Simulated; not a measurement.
# CH6OSSi: geometry optimisation

The task: find the minimum of CH6OSSi nearest to the start.

Program: an electronic-structure code. Level of theory: RKS r2SCAN0-D4/def2-TZVP. These are calculated values, not measurements.

## Step 1: Starting geometry

SMILES `CS[SiH2]O`, 10 atoms, charge 0, spin multiplicity 1.

Atoms are counted from 1 here; the program's logs count them from 0.

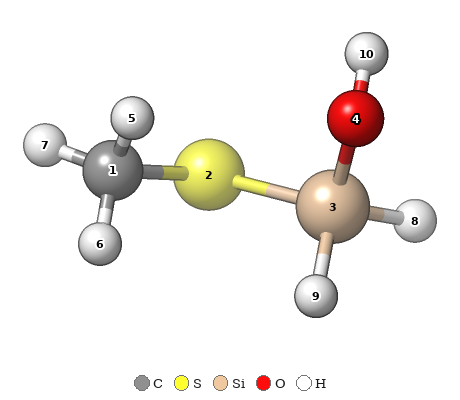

Start geometry, drawn with carbon grey, sulfur yellow, silicon light orange, oxygen red, hydrogen white; atoms are numbered from 1 in the order of the file.

As a file:

```
C    -1.3471    0.2406   -1.0284
S    -0.7995   -1.2059   -0.0299
Si    0.7545   -0.2625    1.1148
O     2.0066    0.3389    0.1641
H    -0.4937    0.6976   -1.5643
H    -1.8384    1.0010   -0.3906
H    -2.0782   -0.1375   -1.7672
H     1.1901   -1.3438    2.0664
H     0.2526    0.9511    1.8371
H     2.4362   -0.3306   -0.3992
```

## Step 2: Relaxation

The input, input.yaml:

```yaml
crystal:
  periodic: [false, false, false]
  atoms:
    - { symbol: C, position_ang: [-1.347135, 0.240573, -1.028371] }
    - { symbol: S, position_ang: [-0.799544, -1.205872, -0.029866] }
    - { symbol: Si, position_ang: [0.754488, -0.262476, 1.114778] }
    - { symbol: O, position_ang: [2.00663, 0.33889, 0.164076] }
    - { symbol: H, position_ang: [-0.493665, 0.697564, -1.564284] }
    - { symbol: H, position_ang: [-1.838437, 1.001006, -0.390585] }
    - { symbol: H, position_ang: [-2.078193, -0.13748, -1.767206] }
    - { symbol: H, position_ang: [1.190137, -1.343846, 2.066397] }
    - { symbol: H, position_ang: [0.252555, 0.95114, 1.837135] }
    - { symbol: H, position_ang: [2.436164, -0.330599, -0.399174] }
basis:
  gaussian: { orbitals: def2-TZVP }
hamiltonian:
  xc: { name: r2SCAN0 }
  dispersion: d4
output:
  forces: true
relax:
  f_tol: 0.003
  max_steps: 120
```

Run with:

```bash
$ dft run input.yaml --threads 1 --pin off --max-ram 2560MiB --backend cpu --events-out ev --progress --plain --runs-dir out
```

Standard output, cut to the lines that bear on the results:

```text
Warning: RAYON_NUM_THREADS=1 ignored (pool sized by the plan → 1); use --threads N
[...]
Functional definition: r2SCAN0
[...]
1134 factors; their error is unknown
[...]
mean field -21894.97339861 eV, -804.6254314528 hartree, gradient 9.9e-6 eV, S^2 0.000000; 0 other end points of the search recorded, 0 dependent functions left out
[...]
reference -21894.97340817 eV, -804.6254318043 hartree; 25, 25 occupied and 147, 147 virtual orbitals, 1134 factors
relax step   1: F+E_penalty+E_count = -21895.03369234 eV  Δ(F+E_penalty+E_count) = +0.000e0 eV  max|allowed force component| = 1.196e0 eV/Å  Δτ_max = 0.0000 Å  (29 SCF iters, accepted)
[...]
relax step   4: F+E_penalty+E_count = -21895.12947363 eV  Δ(F+E_penalty+E_count) = -2.676e-3 eV  max|allowed force component| = 8.621e-2 eV/Å  Δτ_max = 0.0222 Å  (31 SCF iters, accepted)
[...]
relax step   7: F+E_penalty+E_count = -21895.13146506 eV  Δ(F+E_penalty+E_count) = -5.128e-5 eV  max|allowed force component| = 4.204e-3 eV/Å  Δτ_max = 0.0071 Å  (32 SCF iters, accepted)
[...]
relax step  10: F+E_penalty+E_count = -21895.13148948 eV  Δ(F+E_penalty+E_count) = -7.444e-6 eV  max|allowed force component| = 3.875e-3 eV/Å  Δτ_max = 0.0063 Å  (33 SCF iters, accepted)
[...]
relax step  12: F+E_penalty+E_count = -21895.13149226 eV  Δ(F+E_penalty+E_count) = -2.303e-6 eV  max|allowed force component| = 3.135e-3 eV/Å  Δτ_max = 0.0010 Å  (22 SCF iters, accepted)
[...]
relax step  13: F+E_penalty+E_count = -21895.13149350 eV  Δ(F+E_penalty+E_count) = -1.235e-6 eV  max|allowed force component| = 8.195e-4 eV/Å  Δτ_max = 0.0006 Å  (21 SCF iters, accepted)
1134 factors; their error is unknown
mean field -21895.07091235 eV, -804.6290150168 hartree, gradient 1.5e-5 eV, S^2 0.000000; 1 other end points of the search recorded, 0 dependent functions left out
[...]
reference -21895.07092182 eV, -804.6290153646 hartree; 25, 25 occupied and 147, 147 virtual orbitals, 1134 factors
Total energy: -21895.13150296 eV, -804.6312416807 hartree
Atom 0 at    -1.329618     0.239909    -1.020712 Å, force    -0.000074     0.000448    -0.000127 eV/Å
Atom 1 at    -0.771503    -1.192374    -0.052375 Å, force    -0.000176    -0.000146    -0.000334 eV/Å
Atom 2 at     0.741322    -0.264970     1.095617 Å, force    -0.000389     0.000820     0.000683 eV/Å
Atom 3 at     1.977351     0.315288     0.192315 Å, force    -0.000217    -0.000173     0.000207 eV/Å
Atom 4 at    -0.513070     0.660532    -1.597263 Å, force     0.000077    -0.000288    -0.000051 eV/Å
Atom 5 at    -1.754313     0.998795    -0.371822 Å, force    -0.000095    -0.000258     0.000022 eV/Å
Atom 6 at    -2.096623    -0.116799    -1.699455 Å, force     0.000165     0.000030     0.000184 eV/Å
Atom 7 at     1.177247    -1.314969     2.040331 Å, force     0.000246    -0.000114    -0.000091 eV/Å
Atom 8 at     0.219082     0.924210     1.792764 Å, force    -0.000139    -0.000056     0.000162 eV/Å
Atom 9 at     2.433126    -0.300721    -0.376499 Å, force     0.000603    -0.000264    -0.000656 eV/Å
Dipole moment:     0.033985     0.053002    -0.245234 e Å
```

Run time: 3.5 min. Hardware: 1 thread of Arm Neoverse V1, shared host; peak memory 0.39 GiB.

Along the way:

```tsv
step	energy from step 1 (eV)	largest force component (eV/Å)
1	0.0000	1.1963
2	-0.0815	0.4993
3	-0.0931	0.1784
4	-0.0958	0.0862
5	-0.0958	0.1488
6	-0.0977	0.0146
7	-0.0978	0.0042
8	-0.0978	0.0033
9	-0.0978	0.0031
10	-0.0978	0.0039
11	-0.0978	0.0032
12	-0.0978	0.0031
13	-0.0978	0.0008
```

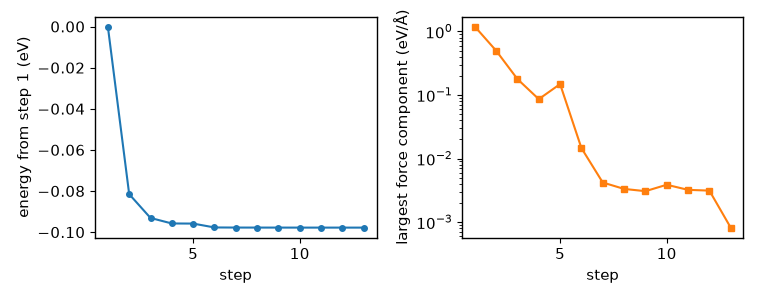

Energy and force, step by step.

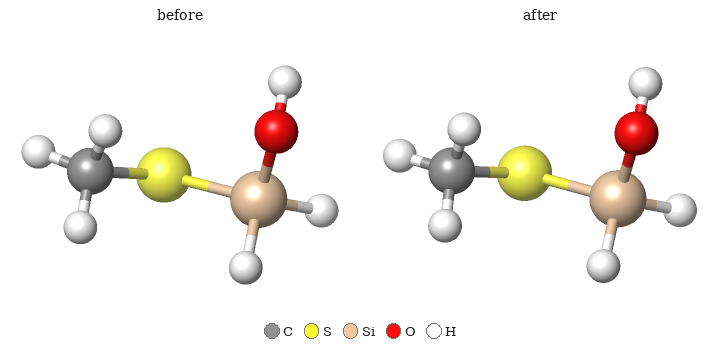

Before and after, at one scale.

Close pairs (by a distance rule), those that changed most:

```tsv
bond	before (Å)	after (Å)	change (Å)
Si3–O4	1.683	1.637	-0.046
S2–Si3	2.148	2.113	-0.035
Si3–H8	1.505	1.478	-0.027
Si3–H9	1.499	1.474	-0.025
C1–S2	1.841	1.817	-0.024
C1–H6	1.107	1.085	-0.022
C1–H5	1.107	1.084	-0.022
C1–H7	1.106	1.085	-0.021
```

## Step 3: What came out

| quantity | value |
| --- | --- |
| energy gained | 0.0978 eV |
| root mean square move | 0.052 Å |
| dipole moment | 1.22 D |

**Reading.** Bond lengths: C1–S2 1.817 Å, C1–H5 1.084 Å, C1–H6 1.085 Å, C1–H7 1.085 Å, S2–Si3 2.113 Å, Si3–O4 1.637 Å, Si3–H8 1.478 Å, Si3–H9 1.474 Å, O4–H10 0.954 Å. Angles: S2–C1–H5 111.0°, S2–C1–H6 110.7°, S2–C1–H7 106.9°, H5–C1–H6 110.0°, H5–C1–H7 109.1°, H6–C1–H7 109.1°, C1–S2–Si3 99.4°, S2–Si3–O4 113.3°, S2–Si3–H8 104.3°, S2–Si3–H9 110.9°, O4–Si3–H8 112.4°, O4–Si3–H9 104.0°, H8–Si3–H9 112.0°, Si3–O4–H10 117.4°. No frequencies were computed here.
